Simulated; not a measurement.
# YW2: one candidate structure, part 2 of 2

Where does YW2 go from the start given, AlB2 type (P6/mmm, No. 191)?

DFT r2SCAN, scalar-relativistic, plane waves, PAW. Earlier steps stand in the parts before.

### Step 4. Relaxing cell and atoms

input.yaml

```yaml
crystal:
  lattice:
    - [4.1569535112, 0.0, 0.0]
    - [-2.0784767556, 3.600027343, 0.0]
    - [0.0, 0.0, 4.6454646504]
  atoms:
    - { symbol: "Y", position: [0.0, 0.0, 0.0] }
    - { symbol: W, position: [0.3333333333, 0.6666666667, 0.5] }
    - { symbol: W, position: [0.6666666667, 0.3333333333, 0.5] }
basis:
  ecutwfc: 500
kpoints:
  mp_grid: { grid: [12, 12, 10] }
hamiltonian:
  xc: r2scan
scf:
  occupations: { method: gaussian, width: 0.1 }
output:
  forces: true
  stress: true
  eigenvalues: true
  write_density: true
  write_potential: true
  elf: true
  volumetric_format: npy
relax:
  adjacent_minimum: "off"
  f_tol: 0.01
  max_steps: 80
  cell: { stress_tol: 0.05 }
```

Launch:

```bash
> dft run input.yaml --threads 1 --pin off --max-ram 2560MiB --backend cpu --events-out ev --progress --plain --runs-dir out
```

Standard output, cut to the lines that bear on the results:

```text
Warning: RAYON_NUM_THREADS=1 ignored (pool sized by the plan → 1); use --threads N
[...]
Pseudopotentials: kind: paw
Pseudopotential: Y, paw, valence charge 11, recommended cutoff 500 eV (meta_gga), Y.paw
Pseudopotential: W, paw, valence charge 14, recommended cutoff 500 eV (meta_gga), W.paw
Functional definition: r2SCAN
[...]
Crystal: 3 atoms, lattice volume = 69.520 Å³
Basis set: ecut = 500 eV, 1823 PW (Γ), exchange–correlation on 128×128×144 points (64 copies of the dense FFT grid, shifted against one another)
Bands: 24, of which v1, the nominal top of the filled ones, is band 20 counted from 1 (19 counted from 0)
Symmetry: 24 space group operations
Space group: P6/mmm (ITA 191), of the structure as read, at distance tolerance 4.1e-5 Å
k-points: 114 of 1440
[...]
  atom   3  W      0.00000000    -0.00000000     0.00000000
[...]
--- Stress (GPa, compression-positive) ---
       -0.004698       0.000000      -0.000000
       -0.000000      -0.004698      -0.000000
       -0.000000      -0.000000       0.005622
  P = ⅓ Tr σ = -0.0013 GPa (-0.013 kbar)
--- Band table (eV; the first three rows and the last of 114) ---
[... band rows left out ...]
[...]
--- Relaxed structure (4 steps of the walk, 3 accepted, 1 SCFs on fresh bases) ---
  F+E_penalty+E_count = -24651.88041111 eV   max|allowed force component| = 2.097e-16 eV/Å   (the final SCF, on the basis selected at the relaxed cell)
  cell:  # Å, volume = 70.0477 Å³
    - [4.147349183832065, 0.0, 4.867645624163583e-35]
    - [-2.0736745919160327, 3.5917097515632257, 6.628911142859543e-19]
    - [5.439674900611522e-35, 8.553927359596254e-19, 4.702425802738594]
  atoms:
    - { symbol: Y, position: [-1.6275340391580418e-34, -8.916274613481634e-36, -4.346725957836822e-70] }
    - { symbol: W, position: [0.3333333333333333, 0.6666666666666666, 0.5] }
    - { symbol: W, position: [0.6666666666666666, 0.3333333333333333, 0.5] }
```

Run time: 56 s. Hardware: 1 thread of Intel Xeon 6975P-C (Granite Rapids), shared host; peak memory 0.69 GiB.

Step by step:

| step | energy from step 1 (eV/cell) | largest force component (eV/Å) | pressure (GPa) | volume (Å³) |
| --- | --- | --- | --- | --- |
| 1 | 0.0000 | 0.0000 | 0.27 | 69.52 |
| 2 | -0.0023 | 0.0000 | -0.29 | 70.18 |
| 3 | -0.0021 | 0.0000 | 0.45 | 69.88 |
| 4 | -0.0025 | 0.0000 | 0.00 | 70.05 |
| 5 | -0.0027 | 0.0000 | 0.00 | 70.05 |

Step 1 is the start. Step 5 repeats the geometry before it on a plane-wave basis chosen anew for that cell, so its energy need not be comparable with the rows above. Step 3 was tried and not accepted.

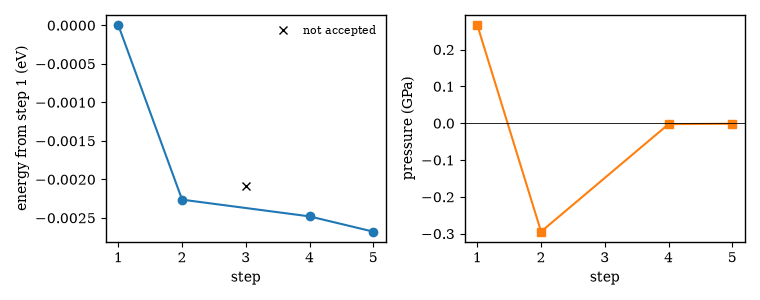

Energy and pressure along the relaxation.

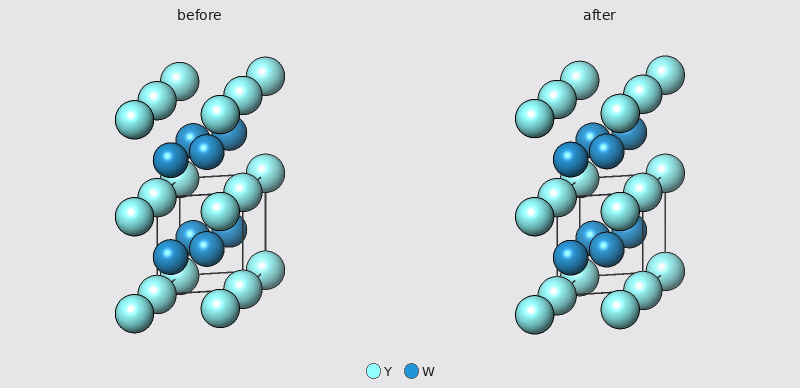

Before and after, at one scale. The change is too small to see at this scale.

|  | before | after | change |
| --- | --- | --- | --- |
| a (Å) | 4.157 | 4.147 | -0.2 % |
| b (Å) | 4.157 | 4.147 | -0.2 % |
| c (Å) | 4.645 | 4.702 | +1.2 % |
| volume (Å³/atom) | 23.17 | 23.35 | +0.8 % |
| shortest distance (Å) | 2.400 | 2.394 | -0.2 % |
| space group (0.01 Å) | P6/mmm | P6/mmm | same |

Forces and stress were held to the start's 24 operations: a distortion of lower symmetry was not tested.

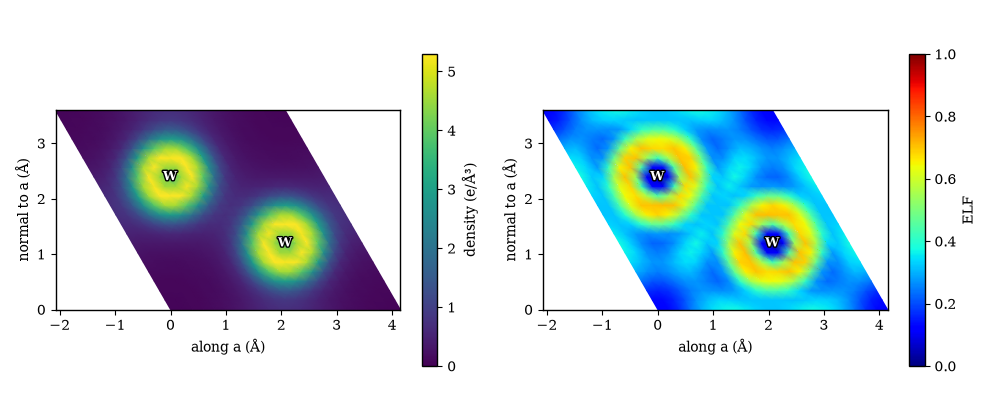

Density (left) and ELF (right) in a lattice plane of the grid's cell (edges 4.15 and 4.15 Å, at 0.500 of the third edge), which holds W. Only atoms in the plane are labelled. Both are smooth fields of the valence electrons: close to the nuclei they are not physical.

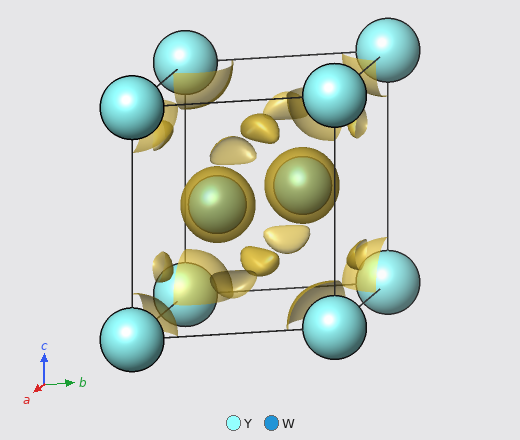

Surface of ELF = 0.60, drawn in one cell.

Maxima of ELF outside the ion cores: 0.66 between the atoms, 1.8 Å from W.

### Step 5. Changing settings: mp_grid.grid [15, 15, 12], mp_grid.shift [0.5, 0.5, 0.5]

input.yaml

```yaml
crystal:
  lattice:
    - [4.1473491838, 0.0, 0.0]
    - [-2.0736745919, 3.5917097516, 0.0]
    - [0.0, 0.0, 4.7024258027]
  atoms:
    - { symbol: "Y", position: [0.0, 0.0, 0.0] }
    - { symbol: W, position: [0.3333333333, 0.6666666667, 0.5] }
    - { symbol: W, position: [0.6666666667, 0.3333333333, 0.5] }
basis:
  ecutwfc: 500
kpoints:
  mp_grid: { grid: [15, 15, 12], shift: [0.5, 0.5, 0.5] }
hamiltonian:
  xc: r2scan
scf:
  occupations: { method: gaussian, width: 0.1 }
output:
  forces: true
  eigenvalues: true
  stress: true
```

Launch:

```bash
> dft run input.yaml --threads 1 --pin off --max-ram 2560MiB --backend cpu --events-out ev --progress --plain --runs-dir out
```

Standard output, cut to the lines that bear on the results:

```text
Warning: crystal.symmetry: narrowed to the stabiliser of the k-point mesh — unitary ops 24 → 8; excluded 16 operations that carry a point of the 15×15×12 mesh (shift [0.5, 0.5, 0.5]) off the mesh (the run samples exactly the mesh kpoints.mp_grid names, as under crystal.symmetry.detect: [...]
Warning: RAYON_NUM_THREADS=1 ignored (pool sized by the plan → 1); use --threads N
[...]
[... 4 set-up lines as earlier in the session ...]
[...]
Crystal: 3 atoms, lattice volume = 70.048 Å³
Basis set: ecut = 500 eV, 1811 PW (Γ), exchange–correlation on 128×128×144 points (64 copies of the dense FFT grid, shifted against one another)
Bands: 24, of which v1, the nominal top of the filled ones, is band 20 counted from 1 (19 counted from 0)
Symmetry: 8 space group operations
k-points: 384 of 2700
[...]
SCF iter   1: F=—  HF=-24651.838144 eV  |F-HF|=—  |Δ(HF+E_count)|=         —  Δρ=1.01e-2  dr2=9.20e-2  dr2_τ=7.05e-2  ethr=1.77e-3  ⟨swp⟩=4.3  Hψ=40188  notcnv=0
[...]
SCF iter   7: F=-24651.881387 eV  HF=-24651.881387 eV  |F-HF|=1.74e-8  |Δ(HF+E_count)|=   1.51e-6  Δρ=9.25e-6  dr2=9.02e-8  dr2_τ=1.01e-8  ethr=2.56e-10  ⟨swp⟩=5.3  Hψ=43512  notcnv=0
[...]
SCF converged after 7 iterations
Free energy (F): -24651.881387 eV
[...]
E sigma→0 (E₀):  -24651.877912 eV
Entropy (-TS):   -0.006950 eV (-2.317 meV/atom)
Fermi energy:    13.646279 eV
[...]
--- Forces (eV/Å), atoms counted from 1 ---
  atom   1  Y      0.00000000     0.00000000     0.00000000
  atom   2  W      0.00117140    -0.00067631     0.00000000
  atom   3  W     -0.00117140     0.00067631    -0.00000000
[...]
--- Stress (GPa, compression-positive) ---
        0.040130      -0.002668      -0.000000
       -0.002668       0.037050       0.000000
       -0.000000       0.000000      -0.102703
  P = ⅓ Tr σ = -0.0085 GPa (-0.085 kbar)
--- Band table (eV; the first three rows and the last of 384) ---
  k-point 0: bands = ["-61.4465", "-60.9880", "-30.1164", "-26.0293", "-26.0123", "-25.0553", "-24.5020", "-24.1417", "-24.1232", "-9.4365", "-9.3656", "-9.3632", "6.8673", "10.4042", "12.1102", "12.1367", "12.6452", "12.7837", "14.0358", "14.0441", "14.9194", "14.9365", "15.4080", "15.7144"]
[...]
```

Run time: 33 s. Hardware: 1 thread of Intel Xeon 6975P-C (Granite Rapids), shared host; peak memory 0.98 GiB.

| run | ending | energy change | pressure (GPa) | gap (eV) | force (eV/Å) | cycles | time |
| --- | --- | --- | --- | --- | --- | --- | --- |
| step 4 | converged | 0 | 0.0 | 0.00 | 0.00 | - | 56 s |
| variant | converged | -0.3 meV/atom | 0.0 | 0.00 | 0.00 | 7 | 33 s |

Changing the k-point mesh leaves the energy as it was (-0.3 meV/atom).

### Step 6. Results

This closing draws on all 2 parts. Changes of volume or cell count from the first structure of part 1.

```
       quantity                                                                       value
           cell  a = 4.147 Å, b = 4.147 Å, c = 4.702 Å, α = 90.00°, β = 90.00°, γ = 120.00°
    space group                                                            P6/mmm (No. 191)
         volume                                                               23.35 Å³/atom
gap on the mesh                                                                none (metal)
```

In words: The space group stayed P6/mmm, and from the first guess the volume went from 18.36 to 23.35 Å³/atom. Spin-orbit coupling is left out for W.
